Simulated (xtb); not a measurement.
# Geometry relaxation of CH₇B₂GeO (part 1 of 4)

The run: geometry relaxation of CH₇B₂GeO, multiplicity 2. Method and program: GFN2-xTB (xtb 6.7.1).

The geometry comes from this level: GFN2-xTB.

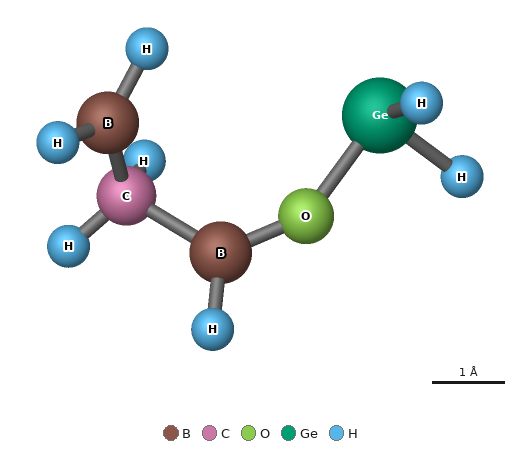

Fig. 1: The starting structure (ball-and-stick view, seen at a tilt). Sticks mark near contacts. Bond lengths as drawn: B–C 1.56 to 1.61 Å, B–H 1.17 to 1.18 Å, B–O 1.30 Å, C–H 1.09 Å, Ge–H 1.59 to 1.60 Å and Ge–O 1.79 Å.

**Input (input.xyz)**
```
12

B     -0.58320     1.67681     0.60073
C     -0.02032     0.44597     1.36640
B      1.00024    -0.23265     0.31557
O      0.58183    -0.97400    -0.67286
Ge    -0.78197    -1.60717    -1.64007
H     -0.06346     2.72058     0.68646
H     -1.50520     1.54883    -0.11250
H     -0.78727    -0.29619     1.58784
H      0.51500     0.69522     2.27864
H      2.15988    -0.05137     0.43341
H     -0.14414    -3.05604    -1.85168
H     -0.37139    -0.87001    -2.99195
```

Machine: 1 thread of Intel Xeon @ 2.50GHz (Skylake/Cascade Lake), 189 GiB of memory available, shared host.

Run as:
```bash
xtb --gfn 2 -o vtight -u 1 -- input.xyz > xtb.out 2> xtb.err
```

**What the program printed**
```
* xtb version 6.7.1
   ID    Z sym.   atoms
    1    5 B      1, 3
    2    6 C      2
    3    8 O      4
    4   32 Ge     5
    5    1 H      6-12

           -------------------------------------------------
          |                Calculation Setup                |
           -------------------------------------------------

          program call               : xtb --gfn 2 -o vtight -u 1 -- input.xyz
          coordinate file            : input.xyz
          omp threads                :                     1

           -------------------------------------------------
          |                 G F N 2 - x T B                 |
           -------------------------------------------------

      * Hamiltonian:
        H0-scaling (s, p, d)           1.850000    2.230000    2.230000
        zeta-weighting                 0.500000
      * Dispersion:
        s8                             2.700000
        a1                             0.520000
        a2                             5.000000
        s9                             5.000000
      * Repulsion:
        kExp                           1.500000    1.000000
        rExp                           1.000000
      * Coulomb:
        alpha                          2.000000
        third order                    shell-resolved
        anisotropic                    true
        a3                             3.000000
        a5                             4.000000
        cn-shift                       1.200000
        cn-exp                         4.000000
        max-rad                        5.000000

          ...................................................
          :                      SETUP                      :
          :.................................................:
          :  # basis functions                  33          :
          :  # atomic orbitals                  32          :
          :  # shells                           18          :
          :  # electrons                        27          :
          :  max. iterations                   250          :
          :  Hamiltonian                  GFN2-xTB          :
          :  restarted?                      false          :
          :  GBSA solvation                  false          :
          :  PC potential                    false          :
          :  electronic temp.          300.0000000     K    :
          :  accuracy                    1.0000000          :
          :  -> integral cutoff          0.2500000E+02      :
          :  -> integral neglect         0.1000000E-07      :
          :  -> SCF convergence          0.1000000E-05 Eh   :
          :  -> wf. convergence          0.1000000E-03 e    :
          :  Broyden damping             0.4000000          :
          :  net charge                          0          :
          :  unpaired electrons                  1          :
          ...................................................

 iter      E             dE          RMSdq      gap      omega  full diag
   1    -13.4478287 -0.134478E+02  0.962E+00    3.62       0.0  T
   2    -12.5285378  0.919291E+00  0.134E+01    1.81       1.0  T
   3    -14.2621718 -0.173363E+01  0.718E+00    2.57       1.0  T
   4    -14.2644662 -0.229441E-02  0.490E+00    1.21       1.0  T
   5    -14.2502836  0.141826E-01  0.278E+00    1.94       1.0  T
   6    -14.3018680 -0.515844E-01  0.845E-01    2.18       1.0  T
   7    -14.3060419 -0.417388E-02  0.674E-01    2.42       1.0  T
   8    -14.3066109 -0.569003E-03  0.590E-01    2.48       1.0  T
   9    -14.3085848 -0.197396E-02  0.150E-01    2.87       1.0  T
  10    -14.3085933 -0.841529E-05  0.778E-02    2.92       1.0  T
  11    -14.3086111 -0.178138E-04  0.150E-02    2.88       1.9  T
  12    -14.3086122 -0.108096E-05  0.112E-02    2.89       2.6  T
  13    -14.3086131 -0.907922E-06  0.240E-03    2.88      12.0  T
  14    -14.3086130  0.417429E-07  0.266E-03    2.88      10.9  T
  15    -14.3086131 -0.470005E-07  0.684E-04    2.88      42.2  T
  16    -14.3086131 -0.951699E-09  0.524E-04    2.88      55.1  T

   *** convergence criteria satisfied after 16 iterations ***

         #    Occupation            Energy/Eh            Energy/eV
      -------------------------------------------------------------
         1        2.0000           -0.6868078             -18.6890
       ...           ...                  ...                  ...
         8        2.0000           -0.4753772             -12.9357
         9        2.0000           -0.4560564             -12.4099
        10        2.0000           -0.4300493             -11.7022
        11        2.0000           -0.4215209             -11.4702
        12        2.0000           -0.4150768             -11.2948
        13        2.0000           -0.3978133             -10.8251
        14        1.0000           -0.3549283              -9.6581 (HOMO)
        15                         -0.2489691              -6.7748 (LUMO)
        16                         -0.1883979              -5.1266
        17                         -0.1572897              -4.2801
        18                         -0.1408391              -3.8324
        19                         -0.0444430              -1.2094
       ...                                ...                  ...
        32                          0.9140122              24.8715
      -------------------------------------------------------------
                  HL-Gap            0.1059592 Eh            2.8833 eV
             Fermi-level           -0.3391598 Eh           -9.2290 eV

 SCC (total)                   0 d,  0 h,  0 min,  0.010 sec
 SCC setup                      ...        0 min,  0.000 sec (  1.063%)
 Dispersion                     ...        0 min,  0.000 sec (  0.684%)
 classical contributions        ...        0 min,  0.000 sec (  0.221%)
 integral evaluation            ...        0 min,  0.001 sec ( 11.455%)
 iterations                     ...        0 min,  0.006 sec ( 58.803%)
 molecular gradient             ...        0 min,  0.003 sec ( 26.348%)
 printout                       ...        0 min,  0.000 sec (  1.277%)

         :::::::::::::::::::::::::::::::::::::::::::::::::::::
         ::                     SUMMARY                     ::
         :::::::::::::::::::::::::::::::::::::::::::::::::::::
         :: total energy             -14.187296475246 Eh    ::
         :: gradient norm              0.000844391862 Eh/a0 ::
         :: HOMO-LUMO gap              2.883297427383 eV    ::
         ::.................................................::
         :: SCC energy               -14.308603279534 Eh    ::
         :: -> isotropic ES            0.050046277855 Eh    ::
         :: -> anisotropic ES          0.003558014385 Eh    ::
         :: -> anisotropic XC          0.001691945528 Eh    ::
         :: -> dispersion             -0.006927167390 Eh    ::
         :: repulsion energy           0.121306804288 Eh    ::
         :: add. restraining           0.000000000000 Eh    ::
         :: total charge              -0.000000000000 e     ::
         :::::::::::::::::::::::::::::::::::::::::::::::::::::

      -----------------------------------------------------------
     |                   =====================                   |
     |                        A N C O P T                        |
     |                   =====================                   |
     |               Approximate Normal Coordinate               |
     |                Rational Function Optimizer                |
      -----------------------------------------------------------
      -----------------------------------------------------------
     |                   =====================                   |
     |                        A N C O P T                        |
     |                   =====================                   |
     |               Approximate Normal Coordinate               |
     |                Rational Function Optimizer                |
      -----------------------------------------------------------

          ...................................................
          :                      SETUP                      :
          :.................................................:
          :   optimization level         verytight          :
          :   max. optcycles                   240          :
          :   ANC micro-cycles                  20          :
          :   degrees of freedom                30          :
          :.................................................:
          :   RF solver                   davidson          :
          :   write xtbopt.log                true          :
          :   linear?                        false          :
          :   energy convergence         0.1000000E-06 Eh   :
          :   grad. convergence          0.2000000E-03 Eh/α :
          :   maxmium RF displ.          1.0000000          :
          :   Hlow (freq-cutoff)         0.1000000E-01      :
          :   Hmax (freq-cutoff)         5.0000000          :
          :   S6 in model hess.         20.0000000          :
          ...................................................

generating ANC from exact Hessian ...
Using Lindh-Hessian (1995)
 Shifting diagonal of input Hessian by    1.0210880439406694E-002
 Lowest  eigenvalues of input Hessian
    0.010000    0.000000    0.000000    0.000000    0.000000    0.000000
    0.000000    0.010536    0.013187    0.014508    0.014735    0.015554
    0.019143    0.022648    0.026628    0.035625    0.040877    0.050167
 Highest eigenvalues
    0.727114    0.879349    1.000586    1.114443    1.131503    1.838964

........................................................................
.............................. CYCLE    1 ..............................
........................................................................

 iter      E             dE          RMSdq      gap      omega  full diag
   1    -14.3086131 -0.143086E+02  0.827E-05    2.88       0.0  T
   2    -14.3086131 -0.101839E-10  0.596E-05    2.88     484.1  T
   3    -14.3086131 -0.491340E-11  0.353E-05    2.88     818.3  T
     SCC iter.                  ...        0 min,  0.002 sec
     gradient                   ...        0 min,  0.003 sec
 * total energy  :   -14.1872965 Eh     change       -0.1210365E-08 Eh
   gradient norm :     0.0008434 Eh/α   predicted     0.0000000E+00 (-100.00%)
   displ. norm   :     0.0197242 α      lambda       -0.5151398E-05
   maximum displ.:     0.0107844 α      in ANC's #2, #9, #8, ...

........................................................................
.............................. CYCLE    2 ..............................
........................................................................

 iter      E             dE          RMSdq      gap      omega  full diag
   1    -14.3083520 -0.143084E+02  0.563E-02    2.89       0.0  T
   2    -14.3083521 -0.923494E-07  0.344E-02    2.89       1.0  T
   3    -14.3083483  0.385391E-05  0.206E-02    2.89       1.4  T
   4    -14.3083525 -0.423904E-05  0.309E-03    2.89       9.3  T
   5    -14.3083526 -0.625097E-07  0.123E-03    2.89      23.5  T
   6    -14.3083526 -0.488308E-08  0.406E-04    2.89      71.1  T
   7    -14.3083526 -0.157998E-09  0.168E-04    2.89     172.0  T
     SCC iter.                  ...        0 min,  0.003 sec
     gradient                   ...        0 min,  0.003 sec
 * total energy  :   -14.1872953 Eh     change        0.1164380E-05 Eh
   gradient norm :     0.0009567 Eh/α   predicted    -0.2577207E-05 (-321.34%)
   displ. norm   :     0.0146897 α      lambda       -0.5879493E-05
   maximum displ.:     0.0077099 α      in ANC's #2, #10, #5, ...

........................................................................
.............................. CYCLE    3 ..............................
........................................................................

 iter      E             dE          RMSdq      gap      omega  full diag
   1    -14.3082907 -0.143083E+02  0.357E-02    2.88       0.0  T
   2    -14.3082907 -0.430799E-07  0.216E-02    2.88       1.3  T
   3    -14.3082897  0.106686E-05  0.109E-02    2.88       2.6  T
   4    -14.3082908 -0.115231E-05  0.197E-03    2.88      14.6  T
   5    -14.3082908 -0.270933E-07  0.740E-04    2.88      39.0  T
   6    -14.3082908 -0.184354E-08  0.297E-04    2.88      97.1  T
     SCC iter.                  ...        0 min,  0.003 sec
     gradient                   ...        0 min,  0.003 sec
 * total energy  :   -14.1872997 Eh     change       -0.4429366E-05 Eh
   gradient norm :     0.0004203 Eh/α   predicted    -0.2941717E-05 ( -33.59%)
   displ. norm   :     0.0123449 α      lambda       -0.1246143E-05
   maximum displ.:     0.0085415 α      in ANC's #2, #5, #3, ...

........................................................................
.............................. CYCLE    4 ..............................
........................................................................

 iter      E             dE          RMSdq      gap      omega  full diag
   1    -14.3084234 -0.143084E+02  0.275E-02    2.88       0.0  T
   2    -14.3084234 -0.193637E-07  0.166E-02    2.88       1.7  T
   3    -14.3084230  0.465519E-06  0.677E-03    2.88       4.3  T
   4    -14.3084235 -0.498445E-06  0.938E-04    2.88      30.8  T
   5    -14.3084235 -0.571648E-08  0.275E-04    2.88     104.9  T
     SCC iter.                  ...        0 min,  0.002 sec
     gradient                   ...        0 min,  0.003 sec
 * total energy  :   -14.1873007 Eh     change       -0.9274389E-06 Eh
   gradient norm :     0.0002425 Eh/α   predicted    -0.6234386E-06 ( -32.78%)
   displ. norm   :     0.0186593 α      lambda       -0.1276920E-05
   maximum displ.:     0.0140177 α      in ANC's #2, #5, #1, ...

........................................................................
.............................. CYCLE    5 ..............................
........................................................................

 iter      E             dE          RMSdq      gap      omega  full diag
   1    -14.3085204 -0.143085E+02  0.327E-02    2.88       0.0  T
   2    -14.3085204 -0.716466E-08  0.194E-02    2.88       1.5  T
   3    -14.3085193  0.110665E-05  0.112E-02    2.89       2.6  T
   4    -14.3085205 -0.120816E-05  0.804E-04    2.88      35.9  T
   5    -14.3085205 -0.400538E-08  0.254E-04    2.88     113.6  T
   6    -14.3085205 -0.232591E-09  0.101E-04    2.88     284.8  T
     SCC iter.                  ...        0 min,  0.003 sec
     gradient                   ...        0 min,  0.003 sec
 * total energy  :   -14.1873018 Eh     change       -0.1168726E-05 Eh
   gradient norm :     0.0003441 Eh/α   predicted    -0.6370360E-06 ( -45.49%)
   displ. norm   :     0.0242057 α      lambda       -0.1343091E-05
   maximum displ.:     0.0178181 α      in ANC's #2, #1, #5, ...

........................................................................
.............................. CYCLE    6 ..............................
........................................................................

 iter      E             dE          RMSdq      gap      omega  full diag
   1    -14.3084784 -0.143085E+02  0.301E-02    2.88       0.0  T
   2    -14.3084784 -0.143449E-07  0.185E-02    2.88       1.6  T
   3    -14.3084784  0.155264E-07  0.135E-03    2.88      21.4  T
   4    -14.3084784 -0.185174E-07  0.449E-04    2.88      64.3  T
   5    -14.3084784 -0.803938E-09  0.221E-04    2.88     130.6  T
     SCC iter.                  ...        0 min,  0.002 sec
     gradient                   ...        0 min,  0.003 sec
 * total energy  :   -14.1873034 Eh     change       -0.1538300E-05 Eh
   gradient norm :     0.0002317 Eh/α   predicted    -0.6708497E-06 ( -56.39%)
   displ. norm   :     0.0325614 α      lambda       -0.1391734E-05
   maximum displ.:     0.0238033 α      in ANC's #2, #5, #1, ...

........................................................................
.............................. CYCLE    7 ..............................
........................................................................

 iter      E             dE          RMSdq      gap      omega  full diag
   1    -14.3083885 -0.143084E+02  0.360E-02    2.88       0.0  T
   2    -14.3083885 -0.103601E-07  0.221E-02    2.88       1.3  T
   3    -14.3083884  0.868399E-07  0.287E-03    2.88      10.0  T
   4    -14.3083885 -0.943324E-07  0.645E-04    2.88      44.8  T
   5    -14.3083885 -0.150975E-08  0.315E-04    2.88      91.8  T
     SCC iter.                  ...        0 min,  0.002 sec
     gradient                   ...        0 min,  0.003 sec
 * total energy  :   -14.1873048 Eh     change       -0.1429697E-05 Eh
   gradient norm :     0.0002309 Eh/α   predicted    -0.6953927E-06 ( -51.36%)
   displ. norm   :     0.0321963 α      lambda       -0.1204259E-05
   maximum displ.:     0.0240841 α      in ANC's #2, #1, #6, ...
```

Time and hardware: the xtb run behind this (12 atoms in its input) took 0.21 s on one thread of Intel Xeon at 2.5 GHz (Skylake/Cascade Lake). The machine was shared, so the time is rough.
